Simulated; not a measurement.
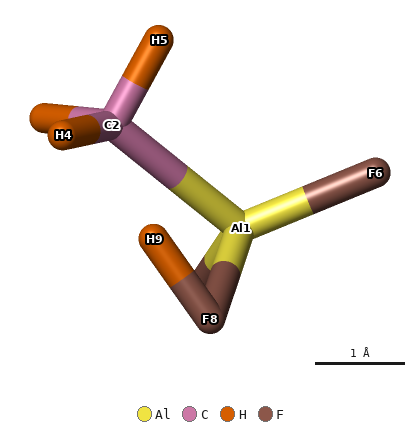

**Figure 1.** The input geometry (stick view, seen at a tilt; atoms are numbered from 1 in the order of the input). Sticks mark near contacts. Bond lengths as drawn: Al–C 2.07 Å, Al–F 1.64 to 1.83 Å, C–H 1.09 to 1.10 Å and F–H 1.11 Å.

Molecular dynamics of CH₄AlF₃ (part 1 of 3)

CH₄AlF₃, computed with RHF/def2-SVP.

It belongs to a series of runs on one base structure; here: dynamics from the highest image of the converged band. Figures and captions count atoms from 1; the log counts them from 0 in places.

### Input file
```yaml
crystal:
  periodic: [false, false, false]
  atoms:
    - { symbol: Al, position_ang: [-0.130161, -0.269451, 0.139579] }
    - { symbol: C, position_ang: [-0.02559, -0.057535, 2.20003] }
    - { symbol: H, position_ang: [-0.98306, 0.41454, 2.432192] }
    - { symbol: H, position_ang: [0.138793, -0.780503, 3.011337] }
    - { symbol: H, position_ang: [0.784438, 0.66837, 2.303361] }
    - { symbol: F, position_ang: [1.171123, 0.314903, -0.676593] }
    - { symbol: F, position_ang: [-1.628992, -0.045812, -0.495852] }
    - { symbol: F, position_ang: [0.130677, -2.014311, 0.628624] }
    - { symbol: H, position_ang: [0.112371, -1.389901, 1.542524] }
basis:
  gaussian: { orbitals: def2-SVP }
hamiltonian:
  xc: hf
md:
  timestep: 0.5
  n_steps: 200
  ensemble: nve
  temperature: 300.0
  initial_velocities: maxwell_boltzmann
  seed: 7622
```

Machine: 1 thread of Arm Neoverse V1, 24 GiB of memory available, shared host.

Launch command:
```bash
dft run input.yaml --threads 1 --pin off --max-ram 2048MiB --backend cpu --events-out ev --progress --plain --runs-dir out
```

### What the program printed
```
Engine: dft, aarch64-unknown-linux-gnu
Functional definition: HF
  exchange = exact_x
  correlation = 0
962 factors; integrals over basis functions are off by at most 3.5e-4 eV
mean field evaluation 1: about -15785.3586 eV, gradient 4.4e1 eV
mean field evaluation 2: about -15785.3992 eV, gradient 4.4e1 eV
mean field evaluation 4: about -15788.8951 eV, gradient 2.4e0 eV
mean field evaluation 8: about -15788.9271 eV, gradient 2.1e-4 eV
mean field -15788.92707926 eV, -580.2323680436 hartree, gradient 3.2e-5 eV, S^2 0.000000; 0 other end points of the search recorded, 0 dependent functions left out
the calculation of the forces begins
reference -15788.92707926 eV, -580.2323680436 hartree; 25, 25 occupied and 69, 69 virtual orbitals, 962 factors
md step     0: t =     0.00 fs  T =   300.0 K  F+E_penalty+E_count = -15788.92707926 eV  E_kin = 0.271446 eV  conserved = -15788.65563326 eV  (33 SCF iters)
these checks for a lower state are left out or cut short: starts, cluster_reference, orbital_swaps, neighbouring_geometries, increment
962 factors; integrals over basis functions are off by at most 3.5e-4 eV
mean field evaluation 16: about -15788.9217 eV, gradient 5.6e-3 eV
mean field -15788.92173457 eV, -580.2321716300 hartree, gradient 6.5e-5 eV, S^2 0.000000; 0 other end points of the search recorded, 0 dependent functions left out
the calculation of the forces begins
reference -15788.92173457 eV, -580.2321716300 hartree; 25, 25 occupied and 69, 69 virtual orbitals, 962 factors
md step     1: t =     0.50 fs  T =   294.2 K  F+E_penalty+E_count = -15788.92173457 eV  E_kin = 0.266206 eV  conserved = -15788.65552826 eV  (33 SCF iters)
[... from here on the SCF iterations and repeated set-up lines of each step are left out, up to the last step ...]
md step     2: t =     1.00 fs  T =   278.7 K  F+E_penalty+E_count = -15788.90738148 eV  E_kin = 0.252170 eV  conserved = -15788.65521131 eV  (32 SCF iters)
md step     3: t =     1.50 fs  T =   258.9 K  F+E_penalty+E_count = -15788.88910786 eV  E_kin = 0.234296 eV  conserved = -15788.65481219 eV  (31 SCF iters)
md step     4: t =     2.00 fs  T =   241.8 K  F+E_penalty+E_count = -15788.87331170 eV  E_kin = 0.218811 eV  conserved = -15788.65450045 eV  (31 SCF iters)
md step     5: t =     2.50 fs  T =   232.8 K  F+E_penalty+E_count = -15788.86508490 eV  E_kin = 0.210673 eV  conserved = -15788.65441206 eV  (31 SCF iters)
md step     6: t =     3.00 fs  T =   233.8 K  F+E_penalty+E_count = -15788.86612635 eV  E_kin = 0.211547 eV  conserved = -15788.65457911 eV  (31 SCF iters)
md step     7: t =     3.50 fs  T =   242.4 K  F+E_penalty+E_count = -15788.87422488 eV  E_kin = 0.219311 eV  conserved = -15788.65491387 eV  (31 SCF iters)
md step     8: t =     4.00 fs  T =   253.4 K  F+E_penalty+E_count = -15788.88454557 eV  E_kin = 0.229284 eV  conserved = -15788.65526163 eV  (31 SCF iters)
md step     9: t =     4.50 fs  T =   261.3 K  F+E_penalty+E_count = -15788.89195349 eV  E_kin = 0.236473 eV  conserved = -15788.65548082 eV  (32 SCF iters)
md step    10: t =     5.00 fs  T =   262.7 K  F+E_penalty+E_count = -15788.89317671 eV  E_kin = 0.237674 eV  conserved = -15788.65550306 eV  (32 SCF iters)
md step    11: t =     5.50 fs  T =   257.0 K  F+E_penalty+E_count = -15788.88790281 eV  E_kin = 0.232557 eV  conserved = -15788.65534590 eV  (31 SCF iters)
md step    12: t =     6.00 fs  T =   247.0 K  F+E_penalty+E_count = -15788.87857423 eV  E_kin = 0.223487 eV  conserved = -15788.65508746 eV  (32 SCF iters)
md step    13: t =     6.50 fs  T =   237.0 K  F+E_penalty+E_count = -15788.86925117 eV  E_kin = 0.214431 eV  conserved = -15788.65481977 eV  (32 SCF iters)
md step    14: t =     7.00 fs  T =   231.6 K  F+E_penalty+E_count = -15788.86420511 eV  E_kin = 0.209588 eV  conserved = -15788.65461691 eV  (32 SCF iters)
md step    15: t =     7.50 fs  T =   234.5 K  F+E_penalty+E_count = -15788.86672729 eV  E_kin = 0.212196 eV  conserved = -15788.65453083 eV  (32 SCF iters)
md step    16: t =     8.00 fs  T =   247.2 K  F+E_penalty+E_count = -15788.87826924 eV  E_kin = 0.223677 eV  conserved = -15788.65459195 eV  (33 SCF iters)
md step    17: t =     8.50 fs  T =   268.8 K  F+E_penalty+E_count = -15788.89796363 eV  E_kin = 0.243173 eV  conserved = -15788.65479104 eV  (32 SCF iters)
md step    18: t =     9.00 fs  T =   295.9 K  F+E_penalty+E_count = -15788.92279257 eV  E_kin = 0.267730 eV  conserved = -15788.65506269 eV  (33 SCF iters)
md step    19: t =     9.50 fs  T =   324.2 K  F+E_penalty+E_count = -15788.94861016 eV  E_kin = 0.293306 eV  conserved = -15788.65530423 eV  (33 SCF iters)
md step    20: t =    10.00 fs  T =   349.6 K  F+E_penalty+E_count = -15788.97171899 eV  E_kin = 0.316295 eV  conserved = -15788.65542441 eV  (35 SCF iters)
md step    21: t =    10.50 fs  T =   370.1 K  F+E_penalty+E_count = -15788.99027642 eV  E_kin = 0.334891 eV  conserved = -15788.65538563 eV  (32 SCF iters)
md step    22: t =    11.00 fs  T =   386.5 K  F+E_penalty+E_count = -15789.00488631 eV  E_kin = 0.349668 eV  conserved = -15788.65521835 eV  (32 SCF iters)
md step    23: t =    11.50 fs  T =   401.3 K  F+E_penalty+E_count = -15789.01813876 eV  E_kin = 0.363129 eV  conserved = -15788.65500936 eV  (32 SCF iters)
md step    24: t =    12.00 fs  T =   418.2 K  F+E_penalty+E_count = -15789.03329018 eV  E_kin = 0.378427 eV  conserved = -15788.65486367 eV  (33 SCF iters)
md step    25: t =    12.50 fs  T =   439.7 K  F+E_penalty+E_count = -15789.05269583 eV  E_kin = 0.397855 eV  conserved = -15788.65484120 eV  (32 SCF iters)
md step    26: t =    13.00 fs  T =   466.4 K  F+E_penalty+E_count = -15789.07694329 eV  E_kin = 0.422040 eV  conserved = -15788.65490356 eV  (32 SCF iters)
md step    27: t =    13.50 fs  T =   497.9 K  F+E_penalty+E_count = -15789.10540960 eV  E_kin = 0.450469 eV  conserved = -15788.65494091 eV  (32 SCF iters)
md step    28: t =    14.00 fs  T =   533.7 K  F+E_penalty+E_count = -15789.13776818 eV  E_kin = 0.482869 eV  conserved = -15788.65489903 eV  (32 SCF iters)
md step    29: t =    14.50 fs  T =   574.4 K  F+E_penalty+E_count = -15789.17462311 eV  E_kin = 0.519739 eV  conserved = -15788.65488366 eV  (33 SCF iters)
md step    30: t =    15.00 fs  T =   619.9 K  F+E_penalty+E_count = -15789.21592718 eV  E_kin = 0.560860 eV  conserved = -15788.65506700 eV  (33 SCF iters)
md step    31: t =    15.50 fs  T =   666.6 K  F+E_penalty+E_count = -15789.25860668 eV  E_kin = 0.603150 eV  conserved = -15788.65545618 eV  (31 SCF iters)
md step    32: t =    16.00 fs  T =   708.2 K  F+E_penalty+E_count = -15789.29660631 eV  E_kin = 0.640785 eV  conserved = -15788.65582102 eV  (31 SCF iters)
md step    33: t =    16.50 fs  T =   738.7 K  F+E_penalty+E_count = -15789.32430717 eV  E_kin = 0.668414 eV  conserved = -15788.65589277 eV  (31 SCF iters)
md step    34: t =    17.00 fs  T =   757.0 K  F+E_penalty+E_count = -15789.34051416 eV  E_kin = 0.684922 eV  conserved = -15788.65559255 eV  (31 SCF iters)
md step    35: t =    17.50 fs  T =   767.7 K  F+E_penalty+E_count = -15789.34968808 eV  E_kin = 0.694615 eV  conserved = -15788.65507286 eV  (33 SCF iters)
md step    36: t =    18.00 fs  T =   779.3 K  F+E_penalty+E_count = -15789.35969714 eV  E_kin = 0.705095 eV  conserved = -15788.65460225 eV  (32 SCF iters)
md step    37: t =    18.50 fs  T =   799.4 K  F+E_penalty+E_count = -15789.37772518 eV  E_kin = 0.723303 eV  conserved = -15788.65442199 eV  (32 SCF iters)
md step    38: t =    19.00 fs  T =   831.0 K  F+E_penalty+E_count = -15789.40654556 eV  E_kin = 0.751902 eV  conserved = -15788.65464334 eV  (32 SCF iters)
md step    39: t =    19.50 fs  T =   870.4 K  F+E_penalty+E_count = -15789.44278119 eV  E_kin = 0.787572 eV  conserved = -15788.65520958 eV  (31 SCF iters)
md step    40: t =    20.00 fs  T =   908.3 K  F+E_penalty+E_count = -15789.47778819 eV  E_kin = 0.821873 eV  conserved = -15788.65591516 eV  (31 SCF iters)
md step    41: t =    20.50 fs  T =   933.2 K  F+E_penalty+E_count = -15789.50088570 eV  E_kin = 0.844421 eV  conserved = -15788.65646425 eV  (31 SCF iters)
md step    42: t =    21.00 fs  T =   936.6 K  F+E_penalty+E_count = -15789.50398051 eV  E_kin = 0.847414 eV  conserved = -15788.65656613 eV  (34 SCF iters)
md step    43: t =    21.50 fs  T =   917.2 K  F+E_penalty+E_count = -15789.48599313 eV  E_kin = 0.829906 eV  conserved = -15788.65608671 eV  (33 SCF iters)
md step    44: t =    22.00 fs  T =   883.6 K  F+E_penalty+E_count = -15789.45470396 eV  E_kin = 0.799494 eV  conserved = -15788.65521043 eV  (32 SCF iters)
md step    45: t =    22.50 fs  T =   850.2 K  F+E_penalty+E_count = -15789.42372580 eV  E_kin = 0.769298 eV  conserved = -15788.65442804 eV  (32 SCF iters)
md step    46: t =    23.00 fs  T =   829.9 K  F+E_penalty+E_count = -15789.40507604 eV  E_kin = 0.750867 eV  conserved = -15788.65420910 eV  (32 SCF iters)
md step    47: t =    23.50 fs  T =   826.3 K  F+E_penalty+E_count = -15789.40224160 eV  E_kin = 0.747633 eV  conserved = -15788.65460909 eV  (32 SCF iters)
md step    48: t =    24.00 fs  T =   833.4 K  F+E_penalty+E_count = -15789.40931381 eV  E_kin = 0.754053 eV  conserved = -15788.65526077 eV  (32 SCF iters)
md step    49: t =    24.50 fs  T =   840.6 K  F+E_penalty+E_count = -15789.41634665 eV  E_kin = 0.760608 eV  conserved = -15788.65573824 eV  (31 SCF iters)
md step    50: t =    25.00 fs  T =   839.9 K  F+E_penalty+E_count = -15789.41578810 eV  E_kin = 0.759931 eV  conserved = -15788.65585759 eV  (31 SCF iters)
md step    51: t =    25.50 fs  T =   828.7 K  F+E_penalty+E_count = -15789.40549617 eV  E_kin = 0.749810 eV  conserved = -15788.65568610 eV  (31 SCF iters)
md step    52: t =    26.00 fs  T =   809.6 K  F+E_penalty+E_count = -15789.38793397 eV  E_kin = 0.732540 eV  conserved = -15788.65539430 eV  (32 SCF iters)
md step    53: t =    26.50 fs  T =   787.4 K  F+E_penalty+E_count = -15789.36761580 eV  E_kin = 0.712486 eV  conserved = -15788.65512995 eV  (33 SCF iters)
md step    54: t =    27.00 fs  T =   766.8 K  F+E_penalty+E_count = -15789.34875624 eV  E_kin = 0.693786 eV  conserved = -15788.65496978 eV  (33 SCF iters)
md step    55: t =    27.50 fs  T =   750.5 K  F+E_penalty+E_count = -15789.33397237 eV  E_kin = 0.679048 eV  conserved = -15788.65492421 eV  (32 SCF iters)
md step    56: t =    28.00 fs  T =   739.5 K  F+E_penalty+E_count = -15789.32406005 eV  E_kin = 0.669105 eV  conserved = -15788.65495538 eV  (33 SCF iters)
md step    57: t =    28.50 fs  T =   733.4 K  F+E_penalty+E_count = -15789.31859778 eV  E_kin = 0.663608 eV  conserved = -15788.65499017 eV  (32 SCF iters)
md step    58: t =    29.00 fs  T =   731.8 K  F+E_penalty+E_count = -15789.31711288 eV  E_kin = 0.662161 eV  conserved = -15788.65495180 eV  (32 SCF iters)
md step    59: t =    29.50 fs  T =   735.3 K  F+E_penalty+E_count = -15789.32020436 eV  E_kin = 0.665359 eV  conserved = -15788.65484569 eV  (33 SCF iters)
md step    60: t =    30.00 fs  T =   745.4 K  F+E_penalty+E_count = -15789.32932911 eV  E_kin = 0.674498 eV  conserved = -15788.65483159 eV  (32 SCF iters)
md step    61: t =    30.50 fs  T =   761.8 K  F+E_penalty+E_count = -15789.34438738 eV  E_kin = 0.689278 eV  conserved = -15788.65510895 eV  (33 SCF iters)
md step    62: t =    31.00 fs  T =   779.5 K  F+E_penalty+E_count = -15789.36095446 eV  E_kin = 0.705316 eV  conserved = -15788.65563811 eV  (33 SCF iters)
md step    63: t =    31.50 fs  T =   790.2 K  F+E_penalty+E_count = -15789.37104348 eV  E_kin = 0.714974 eV  conserved = -15788.65606899 eV  (31 SCF iters)
md step    64: t =    32.00 fs  T =   787.1 K  F+E_penalty+E_count = -15789.36824960 eV  E_kin = 0.712197 eV  conserved = -15788.65605270 eV  (34 SCF iters)
md step    65: t =    32.50 fs  T =   770.7 K  F+E_penalty+E_count = -15789.35287272 eV  E_kin = 0.697307 eV  conserved = -15788.65556606 eV  (31 SCF iters)
md step    66: t =    33.00 fs  T =   748.7 K  F+E_penalty+E_count = -15789.33234544 eV  E_kin = 0.677446 eV  conserved = -15788.65489950 eV  (31 SCF iters)
md step    67: t =    33.50 fs  T =   732.3 K  F+E_penalty+E_count = -15789.31696519 eV  E_kin = 0.662561 eV  conserved = -15788.65440451 eV  (33 SCF iters)
md step    68: t =    34.00 fs  T =   729.7 K  F+E_penalty+E_count = -15789.31452645 eV  E_kin = 0.660248 eV  conserved = -15788.65427847 eV  (32 SCF iters)
md step    69: t =    34.50 fs  T =   743.4 K  F+E_penalty+E_count = -15789.32711927 eV  E_kin = 0.672599 eV  conserved = -15788.65452071 eV  (32 SCF iters)
md step    70: t =    35.00 fs  T =   769.2 K  F+E_penalty+E_count = -15789.35095226 eV  E_kin = 0.695948 eV  conserved = -15788.65500455 eV  (32 SCF iters)
md step    71: t =    35.50 fs  T =   798.8 K  F+E_penalty+E_count = -15789.37827950 eV  E_kin = 0.722729 eV  conserved = -15788.65555039 eV  (32 SCF iters)
md step    72: t =    36.00 fs  T =   822.7 K  F+E_penalty+E_count = -15789.40033753 eV  E_kin = 0.744386 eV  conserved = -15788.65595151 eV  (33 SCF iters)
md step    73: t =    36.50 fs  T =   834.1 K  F+E_penalty+E_count = -15789.41074336 eV  E_kin = 0.754738 eV  conserved = -15788.65600571 eV  (32 SCF iters)
md step    74: t =    37.00 fs  T =   832.2 K  F+E_penalty+E_count = -15789.40864525 eV  E_kin = 0.753015 eV  conserved = -15788.65563038 eV  (37 SCF iters)
md step    75: t =    37.50 fs  T =   823.1 K  F+E_penalty+E_count = -15789.39981223 eV  E_kin = 0.744801 eV  conserved = -15788.65501151 eV  (37 SCF iters)
md step    76: t =    38.00 fs  T =   816.9 K  F+E_penalty+E_count = -15789.39367138 eV  E_kin = 0.739121 eV  conserved = -15788.65454990 eV  (35 SCF iters)
md step    77: t =    38.50 fs  T =   820.9 K  F+E_penalty+E_count = -15789.39729306 eV  E_kin = 0.742756 eV  conserved = -15788.65453707 eV  (36 SCF iters)
md step    78: t =    39.00 fs  T =   835.8 K  F+E_penalty+E_count = -15789.41112152 eV  E_kin = 0.756244 eV  conserved = -15788.65487745 eV  (37 SCF iters)
md step    79: t =    39.50 fs  T =   856.4 K  F+E_penalty+E_count = -15789.43018465 eV  E_kin = 0.774925 eV  conserved = -15788.65525978 eV  (37 SCF iters)
md step    80: t =    40.00 fs  T =   876.5 K  F+E_penalty+E_count = -15789.44859823 eV  E_kin = 0.793106 eV  conserved = -15788.65549221 eV  (36 SCF iters)
md step    81: t =    40.50 fs  T =   892.0 K  F+E_penalty+E_count = -15789.46265634 eV  E_kin = 0.807083 eV  conserved = -15788.65557351 eV  (36 SCF iters)
md step    82: t =    41.00 fs  T =   901.3 K  F+E_penalty+E_count = -15789.47105106 eV  E_kin = 0.815478 eV  conserved = -15788.65557301 eV  (36 SCF iters)
md step    83: t =    41.50 fs  T =   904.4 K  F+E_penalty+E_count = -15789.47387066 eV  E_kin = 0.818343 eV  conserved = -15788.65552805 eV  (36 SCF iters)
md step    84: t =    42.00 fs  T =   902.3 K  F+E_penalty+E_count = -15789.47188827 eV  E_kin = 0.816429 eV  conserved = -15788.65545931 eV  (35 SCF iters)
md step    85: t =    42.50 fs  T =   896.0 K  F+E_penalty+E_count = -15789.46609565 eV  E_kin = 0.810683 eV  conserved = -15788.65541295 eV  (37 SCF iters)
md step    86: t =    43.00 fs  T =   885.9 K  F+E_penalty+E_count = -15789.45700147 eV  E_kin = 0.801561 eV  conserved = -15788.65544019 eV  (36 SCF iters)
md step    87: t =    43.50 fs  T =   871.4 K  F+E_penalty+E_count = -15789.44401567 eV  E_kin = 0.788498 eV  conserved = -15788.65551811 eV  (36 SCF iters)
md step    88: t =    44.00 fs  T =   851.5 K  F+E_penalty+E_count = -15789.42599149 eV  E_kin = 0.770484 eV  conserved = -15788.65550702 eV  (37 SCF iters)
md step    89: t =    44.50 fs  T =   826.8 K  F+E_penalty+E_count = -15789.40334458 eV  E_kin = 0.748083 eV  conserved = -15788.65526188 eV  (37 SCF iters)
md step    90: t =    45.00 fs  T =   801.4 K  F+E_penalty+E_count = -15789.37999230 eV  E_kin = 0.725138 eV  conserved = -15788.65485402 eV  (37 SCF iters)
md step    91: t =    45.50 fs  T =   781.8 K  F+E_penalty+E_count = -15789.36203614 eV  E_kin = 0.707417 eV  conserved = -15788.65461910 eV  (36 SCF iters)
md step    92: t =    46.00 fs  T =   771.4 K  F+E_penalty+E_count = -15789.35281254 eV  E_kin = 0.697978 eV  conserved = -15788.65483480 eV  (35 SCF iters)
md step    93: t =    46.50 fs  T =   766.6 K  F+E_penalty+E_count = -15789.34898530 eV  E_kin = 0.693614 eV  conserved = -15788.65537163 eV  (36 SCF iters)
md step    94: t =    47.00 fs  T =   758.9 K  F+E_penalty+E_count = -15789.34248756 eV  E_kin = 0.686684 eV  conserved = -15788.65580316 eV  (35 SCF iters)
md step    95: t =    47.50 fs  T =   741.5 K  F+E_penalty+E_count = -15789.32676680 eV  E_kin = 0.670945 eV  conserved = -15788.65582195 eV  (36 SCF iters)
md step    96: t =    48.00 fs  T =   714.0 K  F+E_penalty+E_count = -15789.30150929 eV  E_kin = 0.646077 eV  conserved = -15788.65543200 eV  (36 SCF iters)
md step    97: t =    48.50 fs  T =   682.9 K  F+E_penalty+E_count = -15789.27273229 eV  E_kin = 0.617880 eV  conserved = -15788.65485250 eV  (37 SCF iters)
md step    98: t =    49.00 fs  T =   657.6 K  F+E_penalty+E_count = -15789.24941756 eV  E_kin = 0.595049 eV  conserved = -15788.65436857 eV  (37 SCF iters)
md step    99: t =    49.50 fs  T =   646.4 K  F+E_penalty+E_count = -15789.23908041 eV  E_kin = 0.584869 eV  conserved = -15788.65421173 eV  (37 SCF iters)
md step   100: t =    50.00 fs  T =   651.6 K  F+E_penalty+E_count = -15789.24406158 eV  E_kin = 0.589561 eV  conserved = -15788.65450060 eV  (37 SCF iters)
md step   101: t =    50.50 fs  T =   668.2 K  F+E_penalty+E_count = -15789.25973747 eV  E_kin = 0.604571 eV  conserved = -15788.65516671 eV  (37 SCF iters)
md step   102: t =    51.00 fs  T =   685.1 K  F+E_penalty+E_count = -15789.27577642 eV  E_kin = 0.619861 eV  conserved = -15788.65591524 eV  (37 SCF iters)
md step   103: t =    51.50 fs  T =   690.2 K  F+E_penalty+E_count = -15789.28079348 eV  E_kin = 0.624468 eV  conserved = -15788.65632552 eV  (37 SCF iters)
md step   104: t =    52.00 fs  T =   677.1 K  F+E_penalty+E_count = -15789.26874582 eV  E_kin = 0.612643 eV  conserved = -15788.65610332 eV  (34 SCF iters)
md step   105: t =    52.50 fs  T =   649.6 K  F+E_penalty+E_count = -15789.24317251 eV  E_kin = 0.587807 eV  conserved = -15788.65536535 eV  (36 SCF iters)
md step   106: t =    53.00 fs  T =   619.6 K  F+E_penalty+E_count = -15789.21522622 eV  E_kin = 0.560582 eV  conserved = -15788.65464462 eV  (36 SCF iters)
```

The run behind this (9 atoms in its input) took 5.6 min on one thread of Arm Neoverse V1. The machine was shared with other jobs. The program was a development build.
